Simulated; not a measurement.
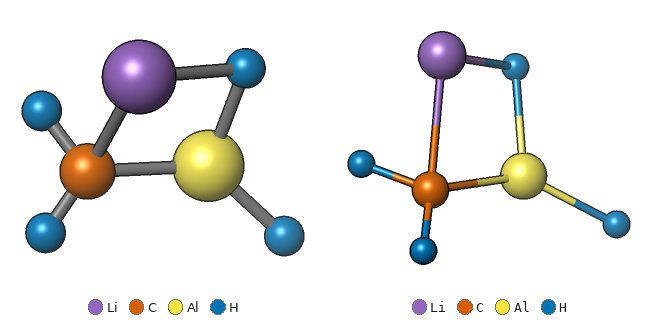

Source: calculation with the program.

The same structure drawn twice, from different directions.

Describe the molecule.

It has 7 atoms: 1 carbon, 4 hydrogen, 1 aluminium and 1 lithium (CH₄AlLi). This geometry has C1 symmetry. Coordination, clear cases only: 1 Li bent.

The run behind this (7 atoms in its input) took 12 s on 2 threads of Arm Neoverse V1. The host was shared with other jobs. The program was a development build.
